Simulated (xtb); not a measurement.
Geometry relaxation, with input and output: CH$_{3}$AlOS (part 1 of 4)

- system: CH$_{3}$AlOS
- method: GFN0-xTB (xtb 6.7.1)

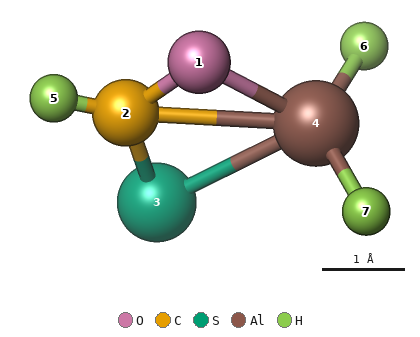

Figure 1. The starting structure (ball-and-stick view, seen at a tilt; atoms are numbered from 1 in the order of the input). Sticks mark near contacts.

### The input (geo.gen)
```
7 C
 O C S Al H
   1  1      1.13743800      0.12250200      0.42647700
   2  2      0.95325200     -1.02352000     -0.10238900
   3  3     -0.50563200     -1.44591600     -0.76468500
   4  4     -0.53236500      0.79083900      0.13802900
   5  5      1.66095700     -1.62329800     -0.10932200
   6  5     -1.36866800      0.73266700      1.42044300
   7  5     -0.53444300      1.74356400     -1.06159700
```

### File detailed.inp
```
$opt
   hlow=0.005
$end
```

Command:
```bash
xtb --gfn 0 --ohess extreme --chrg 0 --input detailed.inp -v --molden -- geo.gen > xtb.out
```

### Output
```
* xtb version 6.7.1
$$$$$$$$$$$$$$$$$$$$$$$$$$$$$$$$$$$$$$$$$$$$$$$$$$$$$$$$$$$$$$$$$$$$$$$$
 CONSTRAINTS & SCANS: DEBUG SECTION
$$$$$$$$$$$$$$$$$$$$$$$$$$$$$$$$$$$$$$$$$$$$$$$$$$$$$$$$$$$$$$$$$$$$$$$$
   ID    Z sym.   atoms
    1    8 O      1
    2    6 C      2
    3   16 S      3
    4   13 Al     4
    5    1 H      5-7
$$$$$$$$$$$$$$$$$$$$$$$$$$$$$$$$$$$$$$$$$$$$$$$$$$$$$$$$$$$$$$$$$$$$$$$$

           -------------------------------------------------
          |                Calculation Setup                |
           -------------------------------------------------

          program call               : xtb --gfn 0 --ohess extreme --chrg 0 --input detailed.inp -v --molden -- geo.gen
          coordinate file            : geo.gen
          xtbhome directory          : .
          path for xtb               : [file]
          xcontrol input file        : detailed.inp
          omp threads                :                     1

           -------------------------------------------------
          |                 G F N 0 - x T B                 |
           -------------------------------------------------

      * Hamiltonian:
        H0-scaling (s, p, d)           2.000000    2.486800    2.270000
        zeta-weighting                 1.000000
      * Dispersion:
        s8                             2.850000
        a1                             0.800000
        a2                             4.600000
        s9                             0.000000
      * Repulsion:
        kExp                           1.500000
        rExp                           1.000000
      * Coulomb:
        alpha                          0.000000
        third order                    atomic
        anisotropic                    false
      * Polar bond correction:
        rad-shift                      0.053700
        strength                      -0.012900
        en-exp                         3.484700
        en-scale                       0.509700

          ...................................................
          :                      SETUP                      :
          :.................................................:
          :  # basis functions                  34          :
          :  # atomic orbitals                  32          :
          :  # shells                           16          :
          :  # electrons                        22          :
          :  electronic temp.          300.0000000     K    :
          :  accuracy                    1.0000000          :
          :  -> integral cutoff          0.2500000E+02      :
          :  -> integral neglect         0.1000000E-07      :
          ...................................................
  Checking positiv definite overlap ...  done.

         #    Occupation            Energy/Eh            Energy/eV
      -------------------------------------------------------------
         1        2.0000           -0.7543578             -20.5271
       ...           ...                  ...                  ...
         5        2.0000           -0.5310017             -14.4493
         6        2.0000           -0.5168145             -14.0632
         7        2.0000           -0.5064877             -13.7822
         8        2.0000           -0.4869241             -13.2499
         9        2.0000           -0.4223261             -11.4921
        10        2.0000           -0.4169901             -11.3469
        11        2.0000           -0.4116578             -11.2018 (HOMO)
        12                         -0.2847469              -7.7484 (LUMO)
        13                         -0.2058642              -5.6019
        14                         -0.1761452              -4.7932
        15                         -0.1584579              -4.3119
        16                         -0.1117808              -3.0417
       ...                                ...                  ...
        32                          1.8393384              50.0509
      -------------------------------------------------------------
                  HL-Gap            0.1269109 Eh            3.4534 eV
             Fermi-level            0.0000000 Eh            0.0000 eV

 EHT (total)                   0 d,  0 h,  0 min,  0.002 sec
 EHT setup                      ...        0 min,  0.000 sec (  2.845%)
 Coordination number            ...        0 min,  0.000 sec (  1.645%)
 EEQ model density              ...        0 min,  0.000 sec (  1.414%)
 D4 Dispersion                  ...        0 min,  0.000 sec (  5.011%)
 Integral evaluation            ...        0 min,  0.001 sec ( 28.828%)
 Cholesky factorization         ...        0 min,  0.000 sec (  1.296%)
 Zeroth order Hamiltonian       ...        0 min,  0.000 sec ( 11.241%)
 Gradient calculation           ...        0 min,  0.001 sec ( 43.132%)

         :::::::::::::::::::::::::::::::::::::::::::::::::::::
         ::                     SUMMARY                     ::
         :::::::::::::::::::::::::::::::::::::::::::::::::::::
         :: total energy             -11.668354054865 Eh    ::
         :: gradient norm              0.259593533977 Eh/a0 ::
         :: HOMO-LUMO gap              3.453420526309 eV    ::
         ::.................................................::
         :: HOMO orbital eigv.       -11.201777710789 eV    ::
         :: LUMO orbital eigv.        -7.748357184480 eV    ::
         ::.................................................::
         :: H0 energy                -11.737592487683 Eh    ::
         :: repulsion energy           0.122814240206 Eh    ::
         :: electrostat energy        -0.043879685632 Eh    ::
         :: -> Gsolv                   0.000000000000 Eh    ::
         ::    -> Gsasa                0.000000000000 Eh    ::
         ::    -> Gshift               0.000000000000 Eh    ::
         :: dispersion energy         -0.001623110485 Eh    ::
         :: short-range corr.         -0.008073011270 Eh    ::
         :: add. restraining           0.000000000000 Eh    ::
         :: total charge               0.000000000000 e     ::
         ::.................................................::
         :: atomisation energy         1.467041358935 Eh    ::
         :::::::::::::::::::::::::::::::::::::::::::::::::::::

      -----------------------------------------------------------
     |                   =====================                   |
     |                        A N C O P T                        |
     |                   =====================                   |
     |               Approximate Normal Coordinate               |
     |                Rational Function Optimizer                |
      -----------------------------------------------------------
      -----------------------------------------------------------
     |                   =====================                   |
     |                        A N C O P T                        |
     |                   =====================                   |
     |               Approximate Normal Coordinate               |
     |                Rational Function Optimizer                |
      -----------------------------------------------------------

          ...................................................
          :                      SETUP                      :
          :.................................................:
          :   optimization level           extreme          :
          :   max. optcycles                   200          :
          :   ANC micro-cycles                  20          :
          :   degrees of freedom                15          :
          :.................................................:
          :   RF solver                   davidson          :
          :   write xtbopt.log                true          :
          :   linear?                        false          :
          :   energy convergence         0.5000000E-07 Eh   :
          :   grad. convergence          0.5000000E-04 Eh/α :
          :   maxmium RF displ.          1.0000000          :
          :   Hlow (freq-cutoff)         0.5000000E-02      :
          :   Hmax (freq-cutoff)         5.0000000          :
          :   S6 in model hess.         20.0000000          :
          ...................................................

generating ANC from exact Hessian ...
Using Lindh-Hessian (1995)
 Shifting diagonal of input Hessian by    1.0358982413696842E-003
 Lowest  eigenvalues of input Hessian
    0.000000    0.000000    0.000000    0.000000    0.000000    0.000000
    0.005000    0.007160    0.009172    0.019637    0.031938    0.047780
    0.100080    0.185490    0.306993    0.410002    0.508347    0.745216
 Highest eigenvalues
    0.410002    0.508347    0.745216    0.913743    1.961432    2.229877

........................................................................
.............................. CYCLE    1 ..............................
........................................................................
     Diagonalization            ...        0 min,  0.000 sec
 * total energy  :   -11.6683541 Eh     change        0.0000000E+00 Eh
   gradient norm :     0.2595935 Eh/α   predicted     0.0000000E+00 (   0.00%)
   displ. norm   :     0.3006769 α      lambda       -0.5248115E-01
   maximum displ.:     0.1466771 α      in ANC's #12, #4, #14, ...

........................................................................
.............................. CYCLE    2 ..............................
........................................................................
     Diagonalization            ...        0 min,  0.000 sec
 * total energy  :   -11.6957820 Eh     change       -0.2742794E-01 Eh
   gradient norm :     0.0469022 Eh/α   predicted    -0.2861289E-01 (   4.32%)
   displ. norm   :     0.4576380 α      lambda       -0.6841461E-02
   maximum displ.:     0.3272800 α      in ANC's #2, #4, #7, ...

........................................................................
.............................. CYCLE    3 ..............................
........................................................................
     Diagonalization            ...        0 min,  0.000 sec
 * total energy  :   -11.7002328 Eh     change       -0.4450836E-02 Eh
   gradient norm :     0.0307964 Eh/α   predicted    -0.4137149E-02 (  -7.05%)
   displ. norm   :     0.1954221 α      lambda       -0.1704664E-02
   maximum displ.:     0.1632297 α      in ANC's #4, #7, #2, ...

........................................................................
.............................. CYCLE    4 ..............................
........................................................................
     Diagonalization            ...        0 min,  0.000 sec
 * total energy  :   -11.7010432 Eh     change       -0.8104001E-03 Eh
   gradient norm :     0.0230485 Eh/α   predicted    -0.8848850E-03 (   9.19%)
   displ. norm   :     0.0939315 α      lambda       -0.5982264E-03
   maximum displ.:     0.0817540 α      in ANC's #2, #4, #8, ...

........................................................................
.............................. CYCLE    5 ..............................
........................................................................
     Diagonalization            ...        0 min,  0.000 sec
 * total energy  :   -11.7014776 Eh     change       -0.4343347E-03 Eh
   gradient norm :     0.0178574 Eh/α   predicted    -0.3017509E-03 ( -30.53%)
   displ. norm   :     0.0735738 α      lambda       -0.5510104E-03
   maximum displ.:     0.0623145 α      in ANC's #4, #15, #8, ...

........................................................................
.............................. CYCLE    6 ..............................
........................................................................
     Diagonalization            ...        0 min,  0.000 sec
 * total energy  :   -11.7018043 Eh     change       -0.3266948E-03 Eh
   gradient norm :     0.0117123 Eh/α   predicted    -0.2769956E-03 ( -15.21%)
   displ. norm   :     0.0402586 α      lambda       -0.2089711E-03
   maximum displ.:     0.0204861 α      in ANC's #2, #6, #15, ...

........................................................................
.............................. CYCLE    7 ..............................
........................................................................
     Diagonalization            ...        0 min,  0.000 sec
 * total energy  :   -11.7019321 Eh     change       -0.1278870E-03 Eh
   gradient norm :     0.0083609 Eh/α   predicted    -0.1046547E-03 ( -18.17%)
   displ. norm   :     0.0558945 α      lambda       -0.2896934E-03
   maximum displ.:     0.0316764 α      in ANC's #6, #15, #8, ...
```

Cost: the xtb run behind this (7 atoms in its input) took 0.17 s of wall time on one thread of AMD EPYC 7R43 (Zen 3). The host was shared with other jobs.
